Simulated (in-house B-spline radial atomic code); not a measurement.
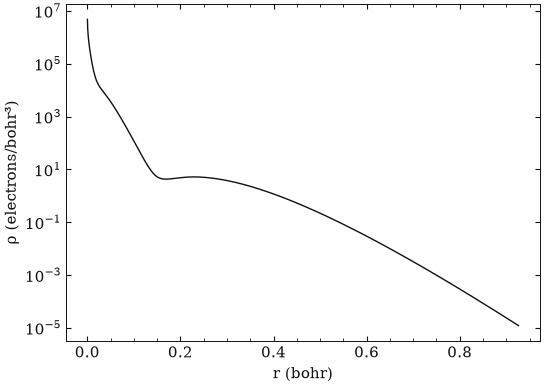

Am⁸⁵⁺ (Z = 95, 10 electrons) in the configuration [He] 2s1 2p6 5g1 (open shells shared over both j by 2j + 1). The calculation used an in-house B-spline radial code at this level: Dirac-Hartree-Fock, average of configuration, Fermi nucleus, basis-set limit.

The plot shows the electron density ρ(r) on a logarithmic scale.

Q: What does the plot show?

Answer: The density falls from 4.8×10⁶ electrons/bohr³ at the inner end (r = 0.00021 bohr) to 0.001 at r = 0.750 bohr, a common measure of the size of an atom or ion. The highest occupied orbital, 5g9/2 (⟨r⟩ = 0.317 bohr, −4041 eV), is also the most diffuse and sets the fall-off far out: over the last part drawn ln ρ falls by 25 per bohr, against 2√(−2ε) = 34 for the pure exponential. The steps in the slope mark the shells; the radial density has its minima at 0.020 and 0.16 bohr.

Timing: the run behind this took 0.55 s on one thread (processor not recorded).
